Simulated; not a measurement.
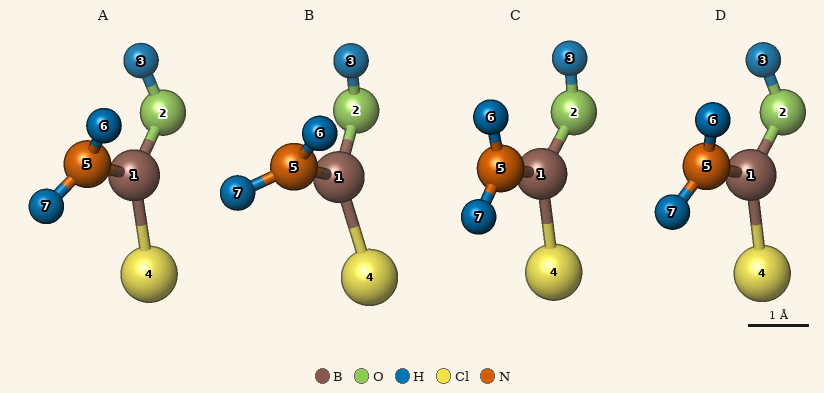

4 geometries from one relaxation of BNH3OCl, in shuffled order. A ball-and-stick model, seen from a free direction.

The run prepares the start of a later molecular dynamics calculation, from a guessed geometry.

Level of theory: RKS B3LYP-D4/6-31G. Settings: no spin polarisation; force threshold 0.02 eV/Å; at most 40 steps.

> Order the frames from highest to lowest energy.

B, A, D, C. They are steps 0, 2, 3, 7, at +25.3 kcal/mol, +7.81 kcal/mol, +2.71 kcal/mol relative to the last. H7 moves most after the best rigid fit: 0.77 Å. Largest moves by element: H 0.77 Å, Cl 0.39 Å, O 0.26 Å, B 0.11 Å, N 0.05 Å. Near-neighbour distances that change, for instance: B1–N5 1.550 → 1.404 Å, N5–H6 1.060 → 1.010 Å, O2–H3 1.010 → 0.972 Å, B1–O2 1.410 → 1.376 Å. Bond angles that change, for instance: B1–O2–H3 109.5° → 120.3°, O2–B1–N5 120.0° → 126.5°, H6–N5–H7 120.0° → 114.6°. Among other motions, groups turn about B1–N5 by about 65°. After 7 geometry steps the energy has fallen by 25.3 kcal/mol. Largest force component: 2.3 eV/Å at the start, 0.0078 eV/Å at the end.

Limits of the set-up: the basis has no polarisation functions, which atoms past neon need.

The B3LYP-D4/6-31G relaxation behind this (7 atoms in its input) took 22 s on one thread of Arm Neoverse V1, with a peak memory of 0.14 GiB. The command was `dft run input.yaml --threads 1 --pin off --max-ram 2048MiB --backend cpu --events-out ev --progress --plain --runs-dir out`. The host was shared, so the time is rough. The program was a development build.
